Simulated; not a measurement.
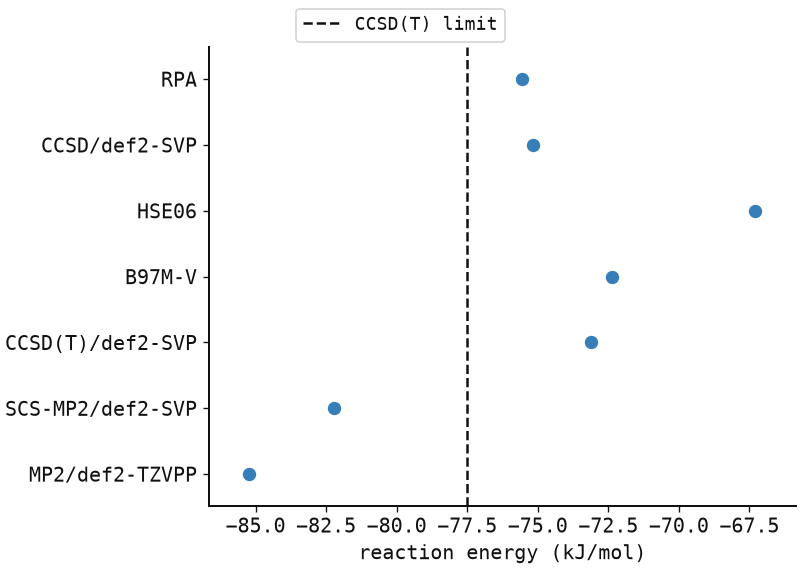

Electronic reaction energy of BSiH₂Cl₃ (B[Si](Cl)(Cl)Cl) + NH₃ (N) → SiNH₂Cl₃ (N[Si](Cl)(Cl)Cl) + BH₃ (B) (SMILES in brackets) at several levels (functionals in def2-TZVPP unless a basis is named), isolated molecules at PBE0-D4 triple-zeta geometries, minima by their frequencies, no zero-point or thermal terms. The line is frozen-core CCSD(T) at the basis limit (MP2 extrapolated from triple and quadruple zeta, plus CCSD(T) less MP2 in a smaller set). RPA holds a correlation term that converges slowly with the basis, so part of the distance to the limit is basis error. No dispersion term is added to HSE06. The distance of CCSD/def2-SVP, CCSD(T)/def2-SVP, SCS-MP2/def2-SVP and MP2/def2-TZVPP to the limit includes basis error.

### What range do the values span, the line included?

From −85.2 kJ/mol (MP2/def2-TZVPP) to −67.3 kJ/mol (HSE06).

### Give the values.

```tsv
level	kJ/mol	less CCSD(T) limit
RPA	−75.5	2.0
CCSD/def2-SVP	−75.2	2.3
HSE06	−67.3	10.2
B97M-V	−72.4	5.1
CCSD(T)/def2-SVP	−73.1	4.4
SCS-MP2/def2-SVP	−82.2	−4.7
MP2/def2-TZVPP	−85.2	−7.7
CCSD(T) limit	−77.5	0.0
```
